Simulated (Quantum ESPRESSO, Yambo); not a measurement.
# A GW run on MoSeS (2H monolayer (Janus)) in Yambo, with inputs changed

What do changed inputs do to GW on MoSeS (2H monolayer (Janus))?

Main program and level: Yambo 5.3.0; PBE and many-body steps on it, plane waves.

## (1) The structure

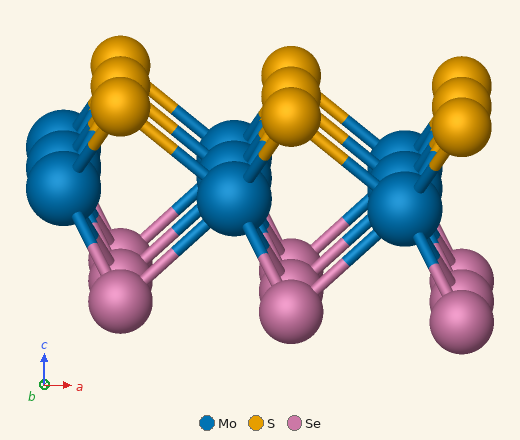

The starting structure, seen nearly edge on (molybdenum blue, sulfur orange, selenium pink). 3×3×1 cells are drawn.

The cell holds 3 atoms: 1 Mo, 1 S and 1 Se. Cell: a = 3.252 Å, b = 3.252 Å, c = 16.000 Å, α = 90.0°, β = 90.0°, γ = 120.0°. Vacuum lies along c.

Coordinates:

```cif
data_structure
_symmetry_space_group_name_H-M 'P 1'
_symmetry_Int_Tables_number 1
_cell_length_a 3.2521
_cell_length_b 3.2521
_cell_length_c 16.0000
_cell_angle_alpha 90.000
_cell_angle_beta 90.000
_cell_angle_gamma 120.000
_cell_volume 146.55
loop_
_atom_site_label
_atom_site_type_symbol
_atom_site_fract_x
_atom_site_fract_y
_atom_site_fract_z
_atom_site_occupancy
Mo1 Mo 0.33333 0.66667 0.50369 1
S2 S 0.66667 0.33333 0.59919 1
Se3 Se 0.66667 0.33333 0.39712 1
```

The structure was relaxed with PBE. The runs that relaxed it are not among those shown.

## (2) Base

This step: Yambo 5.3.0; G0W0 on PBE, plane waves, norm-conserving pseudopotentials.

Now the one-shot GW correction: screening in the RPA, then the self-energy of the levels asked for.

gw2.in

```
HF_and_locXC
gw0
dyson
ppa
em1d
rim_cut
rim_w
RandQpts= 3000000
RandGvec= 100 RL
CUTGeo= "slab z"
RandGvecW= 9 RL
EXXRLvcs= 78 Ry
VXCRLvcs= 312 Ry
Chimod= "HARTREE"
% BndsRnXp
 1 | 108 |
%
NGsBlkXp= 9.5 Ry
% LongDrXp
 1 | 1 | 0 |
%
% GbndRnge
 1 | 108 |
%
DysSolver= "n"
ExtendOut
PPAPntXp= 27.21138 eV
% QPkrange
 1 | 1 | 17 | 20 |
 12 | 12 | 17 | 20 |
%
```

The run is started by

```console
$ OMP_NUM_THREADS=1 mpirun -n 4 yambo -F gw2.in -J gw2 -C gw2 > gw2.log
```

The program printed:

```text
 Yambo, version 5.3.0

 [02] CORE Variables Setup
 =========================

  [... cell, symmetries and grids as in the set-up ...]

  [02.05] Energies & Occupations
  ==============================

  [X] === General ===
  [X] Electronic Temperature                        :  0.000000  0.000000 [eV K]
  [X] Bosonic    Temperature                        :  0.000000  0.000000 [eV K]
  [X] Finite Temperature mode                       : no
  [X] El. density                                   :  0.24566E+24 [cm-3]
  [X] Fermi Level                                   :  1.024497 [eV]

  [X] === Gaps and Widths ===
  [X] Conduction Band Min                           :  1.557640 [eV]
  [X] Valence Band Max                              :  0.000000 [eV]
  [X] Filled Bands                                  :  18
  [X] Empty Bands                                   :   19  212
  [X] Direct Gap                                    :  1.565493 [eV]
  [X] Direct Gap localized at k                     :  12
  [X] Indirect Gap                                  :  1.557640 [eV]
  [X] Indirect Gap between kpts                     :   1  12
  [X] Last valence band width                       :  0.884933 [eV]
  [X] 1st conduction band width                     :  1.241710 [eV]

 [03] Transferred momenta grid and indexing
 ==========================================

 IBZ Q-points                                      :  12
 BZ  Q-points                                      :   81

 K/Q-points units:
 rlu = crystal or reduced units; cc = cartesian coordinates; iku = interal k-units

 Q [ 1]         [rlu]:  0.000000  0.000000  0.000000
 Q [ 2]         [rlu]: -0.73803E-18  0.11111       0.0000
 Q [ 3]         [rlu]: -0.14761E-17  0.22222       0.0000
 Q [ 4]         [rlu]: -0.22141E-17  0.33333       0.0000
 Q [ 5]         [rlu]: -0.29521E-17  0.44444       0.0000
 Q [ 6]         [rlu]:  0.111111  0.111111  0.000000
 Q [ 7]         [rlu]:  0.111111  0.222222  0.000000
 Q [ 8]         [rlu]:  0.111111  0.333333  0.000000
 Q [ 9]         [rlu]:  0.111111  0.444444  0.000000
 Q [10]         [rlu]:  0.222222  0.222222  0.000000
 Q [11]         [rlu]:  0.222222  0.333333  0.000000
 Q [12]         [rlu]:  0.333333  0.333333  0.000000

 [04] Coloumb potential Random Integration (RIM)
 ===============================================

 Performing RIM of v_slab

  [04.01] RIM initialization
  ==========================

  * Diagonal components only detected *

  8 x (sBL volume)        :  0.024773 [a.u.]
  sBZ random points       :  3000000
  Points outside the sBZ  :  24001124
  RL volume               :  0.250823 [a.u.]
  Integrated volume       :  0.250811 [a.u.]

  [04.02] RIM integrals
  =====================

  Gamma point sphere radius             :  0.030800 [a.u.]
  Points outside the sphere             :  2398760
  [Int_sBZ(q=0) 1/q^2]*(Vol_sBZ)^(-1/3) =:  7.357325
                                 should be <:  7.795600

  Summary of Coulomb integrals for non-metallic bands |Q|[au] RIM/Bare

  Q [1] 0.100000E-4 0.943779 * Q [2] 0.131173 0.942113
  Q [6] 0.227199 1.005656 * Q [3] 0.262347 1.011241
  Q [7] 0.347052 1.013492 * Q [4] 0.393520 1.012267
  Q [10] 0.454398 1.010283 * Q [8] 0.472952 1.009666
  Q [5] 0.524693 1.008147 * Q [11] 0.571771 1.006994
  Q [9] 0.601111 1.006359 * Q [12] 0.681596 1.004993
  Non-periodic chartesian directions : none
  Optical renormalization            :  30.23562 [au]
  Polarizability dimension           : length

 [05] Coloumb potential CutOffslab
 =================================

 Cut directionsZ
 Slab Cutoff:Z
 Symmetry test passed : yes

 [06] Dipoles
 ============

  [06.01] Setup: observables and procedures
  =========================================

  [WARNING] [x,Vnl] slows the Dipoles computation. To neglect it rename the ns.kb_pp file

 [07] Dynamic Dielectric Matrix (PPA)
 ====================================

 [WR./gw2//ndb.pp]---------------------------------------------------------------
[...]
<18|nlXC|18> = -16.31466 -0.53757E-18 <18|lXC|18> = -15.25289  0.000000
 <19|nlXC|19> = -11.40945 -0.26186E-18 <19|lXC|19> = -15.67874  0.94408E-16
 <20|nlXC|20> = -11.40945 -0.77577E-18 <20|lXC|20> = -15.67874  0.000000

  Corrections @ K [12] :  [eV]
 <17|nlXC|17> = -18.08170  0.35249E-17 <17|lXC|17> = -14.75906 -0.14161E-15
 <18|nlXC|18> = -16.84975 -0.17422E-16 <18|lXC|18> = -16.30609  0.94408E-16
 <19|nlXC|19> = -13.51683  0.17617E-18 <19|lXC|19> = -17.52540  0.000000
 <20|nlXC|20> = -10.73785 -0.67878E-19 <20|lXC|20> = -15.45233  0.47204E-16

  [08.01] Hartree-Fock occupations report
  =======================================

  [Hartree-Fock] === General ===
  [Hartree-Fock] Electronic Temperature             :  0.000000  0.000000 [eV K]
  [Hartree-Fock] Bosonic    Temperature             :  0.000000  0.000000 [eV K]
  [Hartree-Fock] Finite Temperature mode            : no
  [Hartree-Fock] El. density                        :  0.24566E+24 [cm-3]
  [Hartree-Fock] Fermi Level                        :  1.024497 [eV]

  [Hartree-Fock] === Gaps and Widths ===
  [Hartree-Fock] Conduction Band Min                :  1.787534 [eV]
  [Hartree-Fock] Valence Band Max                   : -0.079433 [eV]
  [Hartree-Fock] Filled Bands                       :  18
  [Hartree-Fock] Empty Bands                        :   19  212
  [Hartree-Fock] Direct Gap                         :  2.120907 [eV]
  [Hartree-Fock] Direct Gap localized at k          :  11
  [Hartree-Fock] Indirect Gap                       :  1.866967 [eV]
  [Hartree-Fock] Indirect Gap between kpts          :   2   7
  [Hartree-Fock] Last valence band width            :  0.982335 [eV]
  [Hartree-Fock] 1st conduction band width          :  5.281108 [eV]

 [09] Dyson equation: Newton solver
 ==================================

  [09.01] RIM-W interpolation
  ===========================

  [WARNING] RIM-W works only for 2D semiconductors with slab cutoff
  Found compatible q grid: 2D
  q_min[ 1 ]:  0.11111      0.23176E-11   0.0000     [rlu]
   0.111111  0.055556  0.000000 [iku]
  q_min[ 2 ]:  0.73803E-18  0.11111       0.0000     [rlu]
   0.73803E-18  0.11111       0.0000     [iku]
  G-vectors :   9
  G-vectors loaded:   61
  Number of interpolated frequencies:  2

  Evaluating coefficients q = 0
  Evaluating coefficients q = 0

  [09.02] RIM-W integrals
  =======================

  8 x (sBL volume)        :  0.024773 [a.u.]
  sBZ random points       :  3000000
  Points outside the sBZ  :  24001124
  RL volume               :  0.250823 [a.u.]
  Integrated volume       :  0.250811 [a.u.]

  [09.03] RIM integrals
  =====================

  Comparison between head Wc = W - v averages: < Wc > [au] RIM-W/RIM

   < -Wc [Q = 1] > 0.291714E-1 0.461288E-4 * < -Wc [Q = 2] > 0.005372 0.005260
   < -Wc [Q = 3] > 0.001126 0.001110 * < -Wc [Q = 4] > 0.409055E-3 0.405567E-3
   < -Wc [Q = 5] > 0.192759E-3 0.191705E-3 * < -Wc [Q = 6] > 0.001592 0.001564
   < -Wc [Q = 7] > 0.563579E-3 0.558073E-3 * < -Wc [Q = 8] > 0.254227E-3 0.252746E-3
   < -Wc [Q = 9] > 0.133745E-3 0.133200E-3 * < -Wc [Q = 10] > 0.282823E-3 0.281154E-3
   < -Wc [Q = 11] > 0.153849E-3 0.153249E-3 * < -Wc [Q = 12] > 0.949407E-4 0.946683E-4

  Comparison between head Wc = W - v averages: < Wc > [au] RIM-W/RIM

   < -Wc [G = 1,G`=0] > 0.291714E-1 0.461288E-4 * < -Wc [G = 2,G`=0] >-0.001336 0.000000
   < -Wc [G = 3,G`=0] >-0.001336 0.000000 * < -Wc [G = 4,G`=0] >-0.107096E-4  0.00000
   < -Wc [G = 5,G`=0] >-0.107100E-4  0.00000 * < -Wc [G = 6,G`=0] > 0.105216E-3  0.00000
   < -Wc [G = 7,G`=0] > 0.105216E-3  0.00000 * < -Wc [G = 8,G`=0] >-0.123948E-4  0.00000
   < -Wc [G = 9,G`=0] >-0.123947E-4  0.00000

 [10] G0W0 (W PPA)
 =================

 [  GW  ] Bands range     :    1  108
 [GW/PPA] G damping       :  0.100000 [eV]

 QP @ state[ 1 ] K range:  1  1
 QP @ state[ 1 ] b range:  17  20
 QP @ state[ 2 ] K range:  12  12
 QP @ state[ 2 ] b range:  17  20

  Sc/G bands                                       :    1  108
  Sc/G damping                                     :  0.100000 ev
  Sc bands terminator                              : no
  Sx RL components                                 :  11539

  QP @ state[ 1 ] K range                          :  1  1
  QP @ state[ 1 ] b range                          :  17  20
  QP @ state[ 2 ] K range                          :  12  12
  QP @ state[ 2 ] b range                          :  17  20
  GF energies kind                                 : Perdew, Burke & Ernzerhof(X)+Perdew, Burke & Ernzerhof(C)
  GF WF`s kind                                     : Perdew, Burke & Ernzerhof(X)+Perdew, Burke & Ernzerhof(C)
  Xs energies kind                                 : Perdew, Burke & Ernzerhof(X)+Perdew, Burke & Ernzerhof(C)
  Xs WF`s kind                                     : Perdew, Burke & Ernzerhof(X)+Perdew, Burke & Ernzerhof(C)

 [14] Game Over & Game summary
```

It took 14 min on 4 MPI ranks of Arm Neoverse V2, shared host; peak memory 3.1 GiB.

This step gave:

```yaml
g0w0_gap_on_the_points_computed: 2.490 eV
starting_gap_on_the_mesh: 1.558 eV
k_of_the_valence_top: 0.3333, 0.3333, 0
k_of_the_conduction_bottom: 0.3333, 0.3333, 0
least_direct_g0w0_gap_on_the_computed_points: 2.490 eV
z_at_the_valence_top: 0.7482
z_at_the_conduction_bottom: 0.7428
```

The gap on the mesh goes from 1.56 eV to 2.49 eV, a correction of +0.93 eV.

## (3) Pole fitted at another frequency

gw6.in, as its differences from gw2.in of step 2:

```diff
@@ -26,3 +26,3 @@
 ExtendOut
-PPAPntXp= 27.21138 eV
+PPAPntXp= 15 eV
 % QPkrange
```

The run is started by

```console
$ OMP_NUM_THREADS=1 mpirun -n 4 yambo -F gw6.in -J gw6 -C gw6 > gw6.log
```

The program printed:

```text
 Yambo, version 5.3.0

 [02] CORE Variables Setup
 =========================

  [... cell, symmetries and grids as in the set-up ...]

  [02.05] Energies & Occupations
  ==============================

  [X] === General ===
  [X] Electronic Temperature                        :  0.000000  0.000000 [eV K]
  [X] Bosonic    Temperature                        :  0.000000  0.000000 [eV K]
  [X] Finite Temperature mode                       : no
  [X] El. density                                   :  0.24566E+24 [cm-3]
  [X] Fermi Level                                   :  1.024497 [eV]

  [X] === Gaps and Widths ===
  [X] Conduction Band Min                           :  1.557640 [eV]
  [X] Valence Band Max                              :  0.000000 [eV]
  [X] Filled Bands                                  :  18
  [X] Empty Bands                                   :   19  212
  [X] Direct Gap                                    :  1.565493 [eV]
  [X] Direct Gap localized at k                     :  12
  [X] Indirect Gap                                  :  1.557640 [eV]
  [X] Indirect Gap between kpts                     :   1  12
  [X] Last valence band width                       :  0.884933 [eV]
  [X] 1st conduction band width                     :  1.241710 [eV]

 [03] Transferred momenta grid and indexing
 ==========================================

 IBZ Q-points                                      :  12
 BZ  Q-points                                      :   81

 K/Q-points units:
 rlu = crystal or reduced units; cc = cartesian coordinates; iku = interal k-units

 Q [ 1]         [rlu]:  0.000000  0.000000  0.000000
 Q [ 2]         [rlu]: -0.73803E-18  0.11111       0.0000
 Q [ 3]         [rlu]: -0.14761E-17  0.22222       0.0000
[...]
< -Wc [Q = 1] > 0.291714E-1 0.461288E-4 * < -Wc [Q = 2] > 0.005372 0.005260
   < -Wc [Q = 3] > 0.001126 0.001110 * < -Wc [Q = 4] > 0.409055E-3 0.405567E-3
   < -Wc [Q = 5] > 0.192759E-3 0.191705E-3 * < -Wc [Q = 6] > 0.001592 0.001564
   < -Wc [Q = 7] > 0.563579E-3 0.558073E-3 * < -Wc [Q = 8] > 0.254227E-3 0.252746E-3
   < -Wc [Q = 9] > 0.133745E-3 0.133200E-3 * < -Wc [Q = 10] > 0.282823E-3 0.281154E-3
   < -Wc [Q = 11] > 0.153849E-3 0.153249E-3 * < -Wc [Q = 12] > 0.949407E-4 0.946683E-4

  Comparison between head Wc = W - v averages: < Wc > [au] RIM-W/RIM

   < -Wc [G = 1,G`=0] > 0.291714E-1 0.461288E-4 * < -Wc [G = 2,G`=0] >-0.001336 0.000000
   < -Wc [G = 3,G`=0] >-0.001336 0.000000 * < -Wc [G = 4,G`=0] >-0.107096E-4  0.00000
   < -Wc [G = 5,G`=0] >-0.107100E-4  0.00000 * < -Wc [G = 6,G`=0] > 0.105216E-3  0.00000
   < -Wc [G = 7,G`=0] > 0.105216E-3  0.00000 * < -Wc [G = 8,G`=0] >-0.123948E-4  0.00000
   < -Wc [G = 9,G`=0] >-0.123947E-4  0.00000

 [10] G0W0 (W PPA)
 =================

 [  GW  ] Bands range     :    1  108
 [GW/PPA] G damping       :  0.100000 [eV]

 QP @ state[ 1 ] K range:  1  1
 QP @ state[ 1 ] b range:  17  20
 QP @ state[ 2 ] K range:  12  12
 QP @ state[ 2 ] b range:  17  20

  Sc/G bands                                       :    1  108
  Sc/G damping                                     :  0.100000 ev
  Sc bands terminator                              : no
  Sx RL components                                 :  11539

  QP @ state[ 1 ] K range                          :  1  1
  QP @ state[ 1 ] b range                          :  17  20
  QP @ state[ 2 ] K range                          :  12  12
  QP @ state[ 2 ] b range                          :  17  20
  GF energies kind                                 : Perdew, Burke & Ernzerhof(X)+Perdew, Burke & Ernzerhof(C)
  GF WF`s kind                                     : Perdew, Burke & Ernzerhof(X)+Perdew, Burke & Ernzerhof(C)
  Xs energies kind                                 : Perdew, Burke & Ernzerhof(X)+Perdew, Burke & Ernzerhof(C)
  Xs WF`s kind                                     : Perdew, Burke & Ernzerhof(X)+Perdew, Burke & Ernzerhof(C)

 [14] Game Over & Game summary
```

Wall time 13 min (4 MPI ranks); peak memory 3.1 GiB.

Numbers from this step:

```yaml
g0w0_gap_on_the_points_computed: 2.435 eV
starting_gap_on_the_mesh: 1.558 eV
k_of_the_valence_top: 0.3333, 0.3333, 0
k_of_the_conduction_bottom: 0.3333, 0.3333, 0
least_direct_g0w0_gap_on_the_computed_points: 2.435 eV
z_at_the_valence_top: 0.7266
z_at_the_conduction_bottom: 0.7198
```

Against G0W0 in Yambo (9×9×1 mesh, 108 bands, screening to 129.3 eV, Godby-Needs plasmon pole), the gap moves by −0.055 eV.

## (4) Damping of G

gw7.in, as its differences from gw6.in of step 3:

```diff
@@ -26,3 +26,3 @@
 ExtendOut
-PPAPntXp= 15 eV
+PPAPntXp= 27.21138 eV
 % QPkrange
@@ -31 +31,2 @@
 %
+GDamping= 0.5 eV
```

The run is started by

```console
$ OMP_NUM_THREADS=1 mpirun -n 4 yambo -F gw7.in -J gw7,gw2_W -C gw7 > gw7.log
```

The program printed:

```text
 Yambo, version 5.3.0

 [02] CORE Variables Setup
 =========================

  [... cell, symmetries and grids as in the set-up ...]

  [02.05] Energies & Occupations
  ==============================

  [X] === General ===
  [X] Electronic Temperature                        :  0.000000  0.000000 [eV K]
  [X] Bosonic    Temperature                        :  0.000000  0.000000 [eV K]
  [X] Finite Temperature mode                       : no
  [X] El. density                                   :  0.24566E+24 [cm-3]
[...]
QP @ state[ 1 ] b range                          :  17  20
  QP @ state[ 2 ] K range                          :  12  12
  QP @ state[ 2 ] b range                          :  17  20
  GF energies kind                                 : Perdew, Burke & Ernzerhof(X)+Perdew, Burke & Ernzerhof(C)
  GF WF`s kind                                     : Perdew, Burke & Ernzerhof(X)+Perdew, Burke & Ernzerhof(C)
  Xs energies kind                                 : Perdew, Burke & Ernzerhof(X)+Perdew, Burke & Ernzerhof(C)
  Xs WF`s kind                                     : Perdew, Burke & Ernzerhof(X)+Perdew, Burke & Ernzerhof(C)

 [14] Game Over & Game summary
```

Wall time 2.8 min (4 MPI ranks); peak memory 3 GiB.

Numbers from this step:

| Property | Result |
| --- | --- |
| G0W0 gap on the points computed | 2.495 eV |
| starting gap on the mesh | 1.558 eV |
| k of the valence top | 0.3333, 0.3333, 0 |
| k of the conduction bottom | 0.3333, 0.3333, 0 |
| least direct G0W0 gap on the computed points | 2.495 eV |

Against G0W0 in Yambo (9×9×1 mesh, 108 bands, screening to 129.3 eV, Godby-Needs plasmon pole), the gap moves by +0.005 eV.

## (5) The runs together

Times are wall times on 4 MPI ranks of Arm Neoverse V2, shared host, good to a factor of about two.

```tsv
run	mesh	bands	screening cutoff (eV)	DFT gap (eV)	gap on the mesh (eV)	direct (eV)	time
base	9×9×1	108	129.3	1.558	2.490	2.490	14 min
pole fitted at another frequency	9×9×1	108	129.3	1.558	2.435	2.435	13 min
damping of G	9×9×1	108	129.3	1.558	2.495	2.495	2.8 min
```

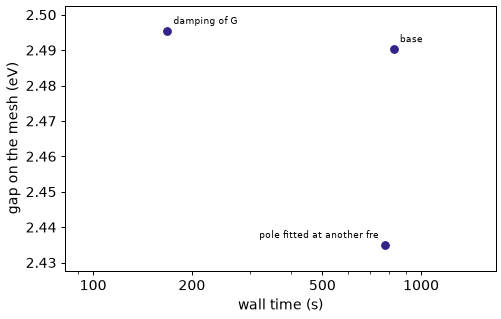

Result against wall time.

## (6) Outcome

- base: 2.490 eV
- pole fitted at another frequency: 2.435 eV
- damping of G: 2.495 eV
- known limits: not at the basis limit; exchange with frozen shells missing; no spin-orbit coupling

**Reading.** Pole fitted at another frequency: −0.055 eV against base (keys changed: PPAPntXp). Damping of G: +0.005 eV against base (keys changed: GDamping). Bands and cutoff are finite, so the gap is not at the basis limit. The miss can reach some tenths of an eV and take either sign; the mesh is an error of its own. In the G0W0 runs levels were corrected at 2 k points alone, so a gap called «on the mesh» is the least over those, and an edge elsewhere would be missed. The norm-conserving file of at least one element keeps a d shell over frozen s and p shells of the same row. Exchange with those shells is missing from the self-energy, an error of 0.3 to 0.9 eV in cases checked, whose sign depends on which edge lies on those atoms. The many-body steps are scalar-relativistic: spin-orbit coupling is not in them.

[Paths, hosts, dates, memory and timing lines, banners, echoed tables and standing remarks are left out of the program output.]

[Logs are printed without paths, hosts, clocks, repeated set-up lines and the standing remarks that a program may print on its own settings, such as how far it seeks lower states.]

[Runs of the session that timed out or met a known fault of the program may be left out.]

[Hosts, paths, dates, database ids (printed as entryN), source tags and the programs' standing remarks are cut or masked in the printed files.]

[This study's Quantum ESPRESSO runs used version 7.5.]
